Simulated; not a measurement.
## The 1T-MgBr2 monolayer between two gates

Aim: charge, voltage and capacitance of the 1T-MgBr2 monolayer in a field-effect set-up.

Method: plane-wave DFT, PBE-D3(BJ), built-in PAW, in the first sound run; inputs show where later runs differ.

### Step 1. Starting point

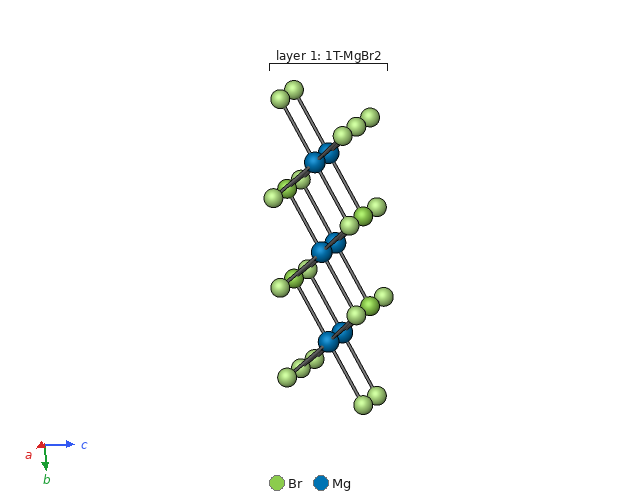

Start, viewed from the side, with the c axis across the page; bromine green, magnesium blue. 1×2×1 cells are drawn. Some periodic images of atoms are drawn too.

The cell holds 3 atoms: 2 Br and 1 Mg. Its edges and angles: a = 3.880 Å, b = 3.880 Å, c = 35.976 Å, α = 90.0°, β = 90.0°, γ = 120.0°. Vacuum lies along c.

### Step 2. Relaxing the slab

The starting cell is a guess, so the in-plane lattice and the atoms are relaxed first, with the slab cut off from its images along the normal.

Contents of input.yaml:

```yaml
crystal:
  lattice:
    - [3.88, 0.0, 0.0]
    - [-1.94, 3.3601785667, 0.0]
    - [0.0, 0.0, 35.9762123633]
  atoms:
    - { symbol: Br, position: [0.6666666667, 0.3333333333, 0.4655854216] }
    - { symbol: Mg, position: [0.0, 0.0, 0.5] }
    - { symbol: Br, position: [0.3333333333, 0.6666666667, 0.5344145784] }
  periodic: [true, true, false]
kpoints:
  mp_grid: { grid: [12, 12, 1] }
hamiltonian:
  xc: pbe
  dispersion: d3bj
scf:
  occupations: { method: fermi_dirac, width: 0.05 }
  convergence: { dr2_threshold: 1.0e-09 }
relax:
  f_tol: 0.004
  max_steps: 90
  cell: {}
output:
  write_potential: true
  write_density: true
  volumetric_format: npy
```

On the command line:

```
$ dft run input.yaml --threads 8 --pin off --max-ram 12288MiB --backend cpu --events-out ev --progress --plain --runs-dir out
```

Numbers of over 12 decimals in the logs are rounded to 6 here.

What it wrote:

```text
Warning: relax.cell: scf.convergence.dr2_threshold = 1e-9 eV is looser than the 1.92732847507e-10 eV advised for a relaxation that steers and ends on the stress (1e-10 eV for each atom of the cell: 3, times the square of relax.cell.stress_2d_tol = 0.05 N/m over 12.5 Å (the atoms' height at the walk's start and 5 Å past either face), 4.008e-2 GPa, over a crystal's default 0.05). What an SCF threshold leaves in a stress goes as its square root, and in the free energy as the threshold itself, and one threshold admits the most on a small cell: [figures from the program's tests cut] Set scf.convergence.dr2_threshold to 1.92732847507e-10 eV or tighter. [rest of the remark cut]
Engine: dft, aarch64-unknown-linux-gnu
Pseudopotentials: kind: paw
Pseudopotential: Br, paw, valence charge 7, recommended cutoff 420 eV (normal), Br.paw
Pseudopotential: Mg, paw, valence charge 10, recommended cutoff 420 eV (normal), Mg.paw
Functional definition: PBE
  parameter kappa = 0.804
  parameter beta = 0.066725
  exchange = pbe_x(kappa = kappa, mu = beta*pi^2/3)
  correlation = pbe_c(beta = beta)
Crystal: 3 atoms, lattice volume = 469.040 Å³
Basis set: ecut = 420 eV, 9289 PW (Γ), exchange–correlation on 54×54×486 points (8 copies of the dense FFT grid, shifted against one another)
Bands: 16, of which v1, the nominal top of the filled ones, is band 12 counted from 1 (11 counted from 0)
Symmetry: 12 space group operations
Space group: P-3m1 (ITA 164), of the structure as read, at distance tolerance 7.8e-5 Å
k-points: 19 of 144
Non-local potential: Br, projectors of the file, l = 0: 2, l = 1: 2, l = 2: 2
Non-local potential: Mg, projectors of the file, l = 0: 3, l = 1: 2, l = 2: 1
PAW form: soft (Blöchl's): semilocal exchange-correlation on the pseudo side does not see the compensation charge
PAW one-centre angular grid: Br, 110 points (default); XC on 64 Gauss nodes
PAW one-centre angular grid: Mg, 110 points (default); XC on 64 Gauss nodes
Initial density: superposition of atomic densities (neutral atoms: chi_scale 0, normalization atom), corrected by the library's trained network
Initial wavefunctions: pseudopotential atomic-orbital guess
Functional: x = pbe(κ = 0.804, μ = 0.219515), c = pbe(β = 0.066725)
SCF iter   1: F=—  HF=-7494.811458 eV  |F-HF|=—  |Δ(HF+E_count)|=         —  Δρ=2.39e-4  dr2=3.15e-4  ethr=1.77e-3  ⟨swp⟩=16.1  Hψ=3229  notcnv=0
preconditioner: auto → Resta (q_TF=auto, 1.662 Å⁻¹)  ε∞=1.3  [insulator: Δε(μ)=4.982 eV  Ē_g=12.000 eV  σ=0.050 eV  W_gap=1.00  n_scr=18 (ndim 8)  ℏωp=6.9 eV  f_vac=0.816  D(μ)=0.00/eV (n_scr^D=0)  ε∞_Penn≈1.3  vacuum switching on, ρ_ref=1.0e-2 e/Å³]
SCF iter   2: F=—  HF=-7494.813508 eV  |F-HF|=—  |Δ(HF+E_count)|=   2.05e-3  Δρ=1.82e-4  dr2=3.20e-4  ethr=1.31e-6  ⟨swp⟩=4.4  Hψ=1144  notcnv=0
SCF iter   3: F=—  HF=-7494.813558 eV  |F-HF|=—  |Δ(HF+E_count)|=   5.05e-5  Δρ=8.83e-5  dr2=3.36e-5  ethr=1.31e-6  ⟨swp⟩=2.0  Hψ=457  notcnv=0
SCF iter   4: F=—  HF=-7494.813688 eV  |F-HF|=—  |Δ(HF+E_count)|=   1.29e-4  Δρ=2.05e-5  dr2=2.83e-6  ethr=1.40e-7  ⟨swp⟩=3.3  Hψ=671  notcnv=0
SCF iter   5: F=—  HF=-7494.813684 eV  |F-HF|=—  |Δ(HF+E_count)|=   3.56e-6  Δρ=7.17e-6  dr2=4.82e-7  ethr=1.18e-8  ⟨swp⟩=3.1  Hψ=606  notcnv=0
SCF iter   6: F=—  HF=-7494.813769 eV  |F-HF|=—  |Δ(HF+E_count)|=   8.53e-5  Δρ=3.43e-6  dr2=1.63e-7  ethr=2.01e-9  ⟨swp⟩=2.2  Hψ=464  notcnv=0
SCF iter   7: F=—  HF=-7494.813769 eV  |F-HF|=—  |Δ(HF+E_count)|=   4.44e-8  Δρ=1.04e-6  dr2=1.45e-8  ethr=6.78e-10  ⟨swp⟩=2.3  Hψ=448  notcnv=0
SCF iter   8: F=-7494.813769 eV  HF=-7494.813769 eV  |F-HF|=2.06e-10  |Δ(HF+E_count)|=   1.10e-9  Δρ=1.31e-7  dr2=3.42e-10  ethr=4.17e-12  ⟨swp⟩=10.3  Hψ=2553  notcnv=0
SCF 1 converged in 8 iterations: F = -7494.813769 eV  dr2 = 3.42e-10
  greatest PAW one-centre occupation: 1.000 electrons in one spin orbital (limit 2), on the Mg atom at site 1 (counted from 0), in its partial waves of l = 0
relax step   1: F+E_penalty+E_count = -7494.81376922 eV  Δ(F+E_penalty+E_count) = +0.000e0 eV  max|allowed force component| = 1.823e0 eV/Å  Δτ_max = 0.0000 Å  P = +3.295 N/m  Ω = 469.040 Å³  fix = [c, alpha, beta]  reactions: c +0.000 N/m  (8 SCF iters, accepted)
Crystal: 3 atoms, lattice volume = 470.024 Å³
Basis set: ecut = 420 eV, 9313 PW (Γ), exchange–correlation on 54×54×486 points (8 copies of the dense FFT grid, shifted against one another)
Initial density: handed on by an earlier stage of this run
Initial wavefunctions: those handed on with the density
iter 1 solved again at ethr=2.86e-4 eV; its pass at ethr=3.10e-3 eV (dr2=6.86e-2 eV) is discarded
SCF iter   1: F=—  HF=-7495.248192 eV  |F-HF|=—  |Δ(HF+E_count)|=         —  Δρ=2.48e-3  dr2=5.84e-2  ethr=2.86e-4  ⟨swp⟩=2.2  Hψ=2846  notcnv=0
preconditioner: auto → Resta (q_TF=auto, 1.662 Å⁻¹)  ε∞=1.3  [insulator: Δε(μ)=5.007 eV  Ē_g=11.661 eV  σ=0.050 eV  W_gap=1.00  n_scr=18 (ndim 8)  ℏωp=6.9 eV  f_vac=0.806  D(μ)=0.00/eV (n_scr^D=0)  ε∞_Penn≈1.3  vacuum switching on, ρ_ref=9.9e-3 e/Å³]
SCF iter   2: F=—  HF=-7495.233542 eV  |F-HF|=—  |Δ(HF+E_count)|=   1.47e-2  Δρ=1.07e-3  dr2=5.52e-3  ethr=2.43e-4  ⟨swp⟩=3.1  Hψ=538  notcnv=0
SCF iter   3: F=—  HF=-7495.232711 eV  |F-HF|=—  |Δ(HF+E_count)|=   8.31e-4  Δρ=5.10e-4  dr2=1.03e-3  ethr=2.30e-5  ⟨swp⟩=2.6  Hψ=499  notcnv=0
SCF iter   4: F=—  HF=-7495.232721 eV  |F-HF|=—  |Δ(HF+E_count)|=   1.00e-5  Δρ=6.33e-5  dr2=1.52e-5  ethr=4.30e-6  ⟨swp⟩=2.8  Hψ=505  notcnv=0
SCF iter   5: F=—  HF=-7495.232723 eV  |F-HF|=—  |Δ(HF+E_count)|=   1.99e-6  Δρ=1.01e-5  dr2=7.44e-7  ethr=6.34e-8  ⟨swp⟩=3.2  Hψ=633  notcnv=0
SCF iter   6: F=—  HF=-7495.232801 eV  |F-HF|=—  |Δ(HF+E_count)|=   7.85e-5  Δρ=2.60e-6  dr2=2.59e-8  ethr=3.10e-9  ⟨swp⟩=2.8  Hψ=581  notcnv=0
SCF iter   7: F=-7495.232801 eV  HF=-7495.232801 eV  |F-HF|=6.12e-10  |Δ(HF+E_count)|=   1.82e-8  Δρ=4.75e-7  dr2=8.56e-10  ethr=4.17e-12  ⟨swp⟩=10.3  Hψ=2627  notcnv=0
SCF 2 converged in 7 iterations: F = -7495.232801 eV  dr2 = 8.56e-10
relax step   2: F+E_penalty+E_count = -7495.23280106 eV  Δ(F+E_penalty+E_count) = -4.190e-1 eV  max|allowed force component| = 3.786e-1 eV/Å  Δτ_max = 0.1949 Å  P = +0.007 N/m  Ω = 470.024 Å³  energy of the carried Pulay correction = -1.138e-5 eV  fix = [c, alpha, beta]  reactions: c +0.000 N/m  (7 SCF iters, accepted)
Crystal: 3 atoms, lattice volume = 469.086 Å³
iter 1 solved again at ethr=4.71e-5 eV; its pass at ethr=3.10e-3 eV (dr2=1.13e-2 eV) is discarded
SCF iter   1: F=—  HF=-7495.259287 eV  |F-HF|=—  |Δ(HF+E_count)|=         —  Δρ=9.99e-4  dr2=1.11e-2  ethr=4.71e-5  ⟨swp⟩=2.6  Hψ=2551  notcnv=0
preconditioner: auto → Resta (q_TF=auto, 1.662 Å⁻¹)  ε∞=1.4  [insulator: Δε(μ)=4.794 eV  Ē_g=11.512 eV  σ=0.050 eV  W_gap=1.00  n_scr=18 (ndim 8)  ℏωp=6.9 eV  f_vac=0.802  D(μ)=0.00/eV (n_scr^D=0)  ε∞_Penn≈1.4  vacuum switching on, ρ_ref=9.6e-3 e/Å³]
SCF iter   2: F=—  HF=-7495.256462 eV  |F-HF|=—  |Δ(HF+E_count)|=   2.83e-3  Δρ=4.32e-4  dr2=1.08e-3  ethr=4.61e-5  ⟨swp⟩=2.2  Hψ=492  notcnv=0
SCF iter   3: F=—  HF=-7495.256248 eV  |F-HF|=—  |Δ(HF+E_count)|=   2.13e-4  Δρ=2.05e-4  dr2=1.93e-4  ethr=4.50e-6  ⟨swp⟩=2.6  Hψ=466  notcnv=0
SCF iter   4: F=—  HF=-7495.256238 eV  |F-HF|=—  |Δ(HF+E_count)|=   9.74e-6  Δρ=5.74e-5  dr2=1.40e-5  ethr=8.05e-7  ⟨swp⟩=2.4  Hψ=473  notcnv=0
SCF iter   5: F=—  HF=-7495.256225 eV  |F-HF|=—  |Δ(HF+E_count)|=   1.30e-5  Δρ=8.49e-6  dr2=4.99e-7  ethr=5.85e-8  ⟨swp⟩=2.3  Hψ=488  notcnv=0
SCF iter   6: F=—  HF=-7495.256302 eV  |F-HF|=—  |Δ(HF+E_count)|=   7.61e-5  Δρ=1.51e-6  dr2=1.45e-8  ethr=2.08e-9  ⟨swp⟩=3.1  Hψ=608  notcnv=0
SCF iter   7: F=-7495.256302 eV  HF=-7495.256302 eV  |F-HF|=1.22e-10  |Δ(HF+E_count)|=   3.90e-9  Δρ=3.17e-7  dr2=4.24e-10  ethr=4.17e-12  ⟨swp⟩=11.9  Hψ=2306  notcnv=0
SCF 3 converged in 7 iterations: F = -7495.256302 eV  dr2 = 4.24e-10
relax step   3: F+E_penalty+E_count = -7495.25630158 eV  Δ(F+E_penalty+E_count) = -2.350e-2 eV  max|allowed force component| = 6.624e-2 eV/Å  Δτ_max = 0.0751 Å  P = -0.750 N/m  Ω = 469.086 Å³  energy of the carried Pulay correction = -5.319e-7 eV  fix = [c, alpha, beta]  reactions: c -0.000 N/m  (7 SCF iters, accepted)
[...]
relax step   4: F+E_penalty+E_count = -7495.26178933 eV  Δ(F+E_penalty+E_count) = -5.488e-3 eV  max|allowed force component| = 9.777e-3 eV/Å  Δτ_max = 0.0022 Å  P = -0.426 N/m  Ω = 463.944 Å³  energy of the carried Pulay correction = +5.931e-5 eV  fix = [c, alpha, beta]  reactions: c -0.000 N/m  (6 SCF iters, accepted)
[...]
relax step   5: F+E_penalty+E_count = -7495.26493677 eV  Δ(F+E_penalty+E_count) = -3.147e-3 eV  max|allowed force component| = 1.167e-2 eV/Å  Δτ_max = 0.0090 Å  P = +0.020 N/m  Ω = 455.482 Å³  energy of the carried Pulay correction = +1.592e-4 eV  fix = [c, alpha, beta]  reactions: c +0.000 N/m  (6 SCF iters, accepted)
[...]
relax step   6: F+E_penalty+E_count = -7495.26495894 eV  Δ(F+E_penalty+E_count) = -2.217e-5 eV  max|allowed force component| = 1.225e-3 eV/Å  Δτ_max = 0.0017 Å  P = +0.001 N/m  Ω = 455.489 Å³  energy of the carried Pulay correction = +1.592e-4 eV  fix = [c, alpha, beta]  reactions: c +0.000 N/m  (5 SCF iters, accepted)
Initial wavefunctions: pseudopotential atomic-orbital guess (no wavefunctions were taken with the density)
iter 1 solved again at ethr=5.78e-6 eV; its pass at ethr=3.10e-3 eV (dr2=1.39e-3 eV) is discarded
SCF iter   1: F=—  HF=-7495.264732 eV  |F-HF|=—  |Δ(HF+E_count)|=         —  Δρ=6.60e-6  dr2=3.10e-8  ethr=5.78e-6  ⟨swp⟩=3.9  Hψ=4259  notcnv=0
eigensolver tolerance schedule: the retry pair's looser diagonalisation over-reported the residual by 44747.18 of it (diagonalisation noise at an unbounded share of the residual, at the tolerance the schedule requests for it); recorded, not acted on — ethr = c·dr2/N_el stays at c = 1.0e-1
SCF iter   2: F=—  HF=-7495.264798 eV  |F-HF|=—  |Δ(HF+E_count)|=   6.63e-5  Δρ=3.52e-6  dr2=9.27e-9  ethr=1.29e-10  ⟨swp⟩=6.1  Hψ=1162  notcnv=0
SCF iter   3: F=—  HF=-7495.264798 eV  |F-HF|=—  |Δ(HF+E_count)|=   3.19e-8  Δρ=1.46e-6  dr2=1.52e-9  ethr=3.86e-11  ⟨swp⟩=2.6  Hψ=563  notcnv=0
SCF iter   4: F=-7495.264798 eV  HF=-7495.264798 eV  |F-HF|=1.95e-10  |Δ(HF+E_count)|=   7.25e-9  Δρ=1.52e-7  dr2=2.93e-10  ethr=4.17e-12  ⟨swp⟩=16.8  Hψ=2653  notcnv=0
SCF 7 converged in 4 iterations: F = -7495.264798 eV  dr2 = 2.93e-10
relax step   7: F+E_penalty+E_count = -7495.26479809 eV  Δ(F+E_penalty+E_count) = +1.609e-4 eV  max|allowed force component| = 1.269e-3 eV/Å  Δτ_max = 0.0000 Å  P = +0.002 N/m  Ω = 455.489 Å³  fix = [c, alpha, beta]  reactions: c +0.000 N/m  stress off target by 2.08e-3 N/m on what of the cell is left free  SCF on the basis re-selected at this cell (its energy is not comparable with the rows above)  (4 SCF iters)
basis re-selected at this cell: Δ(F+E_penalty+E_count) = +1.609e-4 eV, ΔP = +0.001 N/m vs the last step (what re-selecting the basis moved, of the pressure what is left beyond the Pulay correction that the steps carried, after the strain that the cell walked since its last selection, with what the two solves' SCF thresholds leave and, on support functions, any second-order correction that the steps lacked; it is no m [...]
SCF converged after 4 iterations
Free energy (F): -7495.264798 eV
Harris-Foulkes:  -7495.264798 eV  (|F-HF|=1.95e-10)
Internal energy: -7495.264798 eV  (E = F + TS)
E sigma→0 (E₀):  -7495.264798 eV
Fermi energy:    -4.854859 eV
--- Per-component energies (eV) ---
  E_band       = -639.228683
  E_kinetic    = 343.959541
  E_local      = -33096.050449  (includes V_loc(G=0)·N_el)
  E_nonlocal   = 236.095457
  E_hartree    = 16087.279171
  E_xc         = -558.778426
  E_vxc        = -245.552868  (∫ρ·V_xc dr)
  E_paw        = -4786.202658  (= ΣΔE_a)
  E_vpaw       = -52.239914  (= ΣTr[D̂ρ^β])
  E_aug_tail   = -0.000007  (compensation charges beyond the density's cutoff)
  E_ewald      = 14279.019841
  E_disp       = -0.587269  (pairwise vdW)
  E_smearing   = -0.000000  (= −TS)
  E_closure    = 0.000000  (closes the sum)
  Σ components = -7495.264798   (vs F -7495.264798, Δ=0.00e0)
--- Forces (eV/Å), atoms counted from 1 ---
  atom   1  Br     0.00000000    -0.00000000    -0.00126866
  atom   2  Mg     0.00000000     0.00000000     0.00000000
  atom   3  Br     0.00000000     0.00000000     0.00126866
  max |Σ_I F_I| component: 0.00e0 eV/Å
--- 2D stress c σ (N/m, compression-positive) ---
        0.002080       0.000000      -0.000000
        0.000000       0.002080      -0.000000
       -0.000000      -0.000000       0.000000
  P = ½ c Tr σ = 0.0021 N/m
--- Band table (eV; the first three rows and the last of 19) ---
  k-point 0: bands = [... 8 lower, -7.6441, -7.6441, -7.3297, -7.3297, -2.4810, -1.2654 (-1.2654°), -0.3093, -0.1592]
  k-point 1: bands = [... 8 lower, -7.7167, -7.7130, -7.5493, -7.3513, -2.2086, -0.9853 (-0.9853°), -0.2270, -0.0853]
  k-point 2: bands = [... 8 lower, -8.0574, -7.8798, -7.7219, -7.4233, -1.6220, -0.5087 (-0.5087°), -0.0321, 0.1491]
  k-point 18: bands = [... 8 lower, -9.6797, -9.0811, -7.9967, -7.9967, -0.9502, 0.7611, 0.7611, 2.2523]
  ° read free of the cell's end (the report's vacuum.weakly_bound_levels)
--- Relaxed structure (6 steps of the walk, 6 accepted, 1 SCFs on fresh bases) ---
  F+E_penalty+E_count = -7495.26479809 eV   max|allowed force component| = 1.269e-3 eV/Å   (the final SCF, on the basis selected at the relaxed cell)
  cell:  # Å, volume = 455.4885 Å³
    - [3.823541, 0, 0]
    - [-1.911770, 3.311283, 0]
    - [0, 0, 35.9762123633]
  atoms:
    - { symbol: Br, position: [0.666667, 0.333333, 0.457844] }
    - { symbol: Mg, position: [0, 0, 0.5] }
    - { symbol: Br, position: [0.333333, 0.666667, 0.542156] }
```

Elapsed: 8.7 s, on 8 threads of Arm Neoverse V2, shared host; peak memory 0.91 GiB; 60 s of CPU time.

The steps of the relaxation:

```csv
step,energy less that of the first step (eV),largest force component (eV/Å),volume (Å³)
1,0.0000,1.8227,469.04
2,-0.4190,0.3786,470.02
3,-0.4425,0.0662,469.09
4,-0.4480,0.0098,463.94
5,-0.4512,0.0117,455.48
6,-0.4512,0.0012,455.49
7*,-0.4510,0.0013,455.49
```

Relaxation steps marked * repeat the geometry before them on a plane-wave basis chosen anew for their cell, so energy and pressure can jump there.

Forces are held to the 12 operations that the run works with; a distortion that breaks them can't arise in this run.

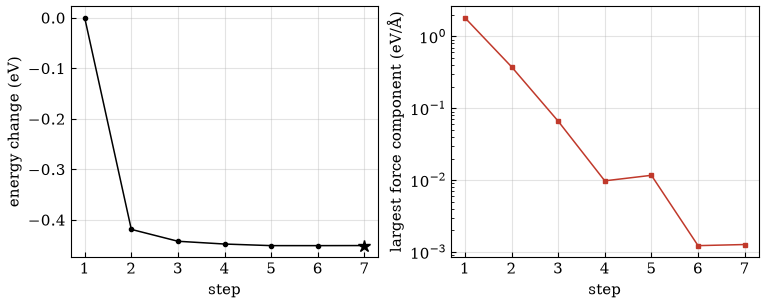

Energy and largest force along the relaxation. Stars mark steps on a basis chosen anew.

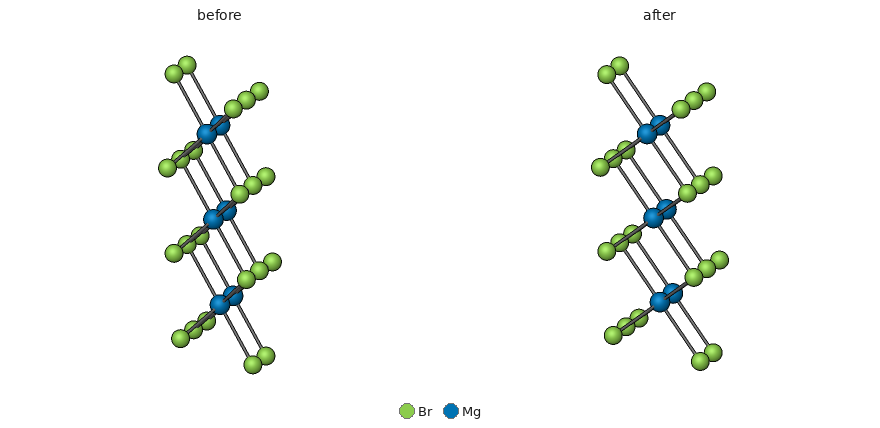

Before and after, at one scale.

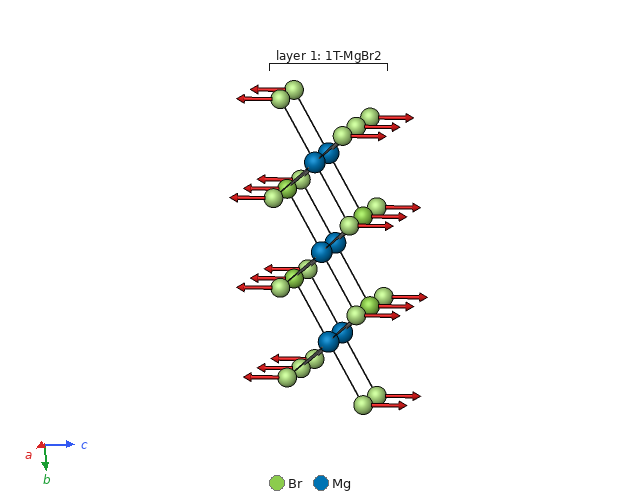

Displacements in the relaxation, exaggerated, measured against the changing cell; the longest in the cell stands for 0.28 Å. 1×2×1 cells are drawn. Some periodic images of atoms are drawn too.

```csv
cell as run,before,after,change
a (Å),3.880,3.824,-1.5 %
b (Å),3.880,3.824,-1.5 %
```

The atoms that moved most (Å, along periodic axes as changes of fractional coordinates times the final cell, across vacuum about the mean position):

```csv
atom,dx,dy,dz,length
Br1,0.000,0.000,-0.279,0.279
Br3,0.000,0.000,0.279,0.279
```

Final coordinates:

```xyz
3
Lattice="3.8235 0.0000 0.0000 -1.9118 3.3113 0.0000 0.0000 0.0000 35.9762" Properties=species:S:1:pos:R:3
Br    1.9118    1.1038   16.4715
Mg    0.0000    0.0000   17.9881
Br    0.0000    2.2075   19.5047
```

Numbers from this step:

```
gap on the k-mesh : 4.849 eV
```

The lattice constant a goes from 3.880 to 3.824 Å.

[end of part 1 of 4]

[Logs are printed without paths, hosts, clocks, repeated set-up lines and the standing remarks that a program may print on its own settings, such as how far it seeks lower states.]

[Hosts, paths, dates, database ids (printed as entryN), source tags and the programs' standing remarks are cut or masked in the printed files.]

[Maps of the electrostatic potential energy from the program leave out the sawtooth potential of an applied field or a dipole correction, so their vacuum need not be flat; planar profiles and work functions include it.]
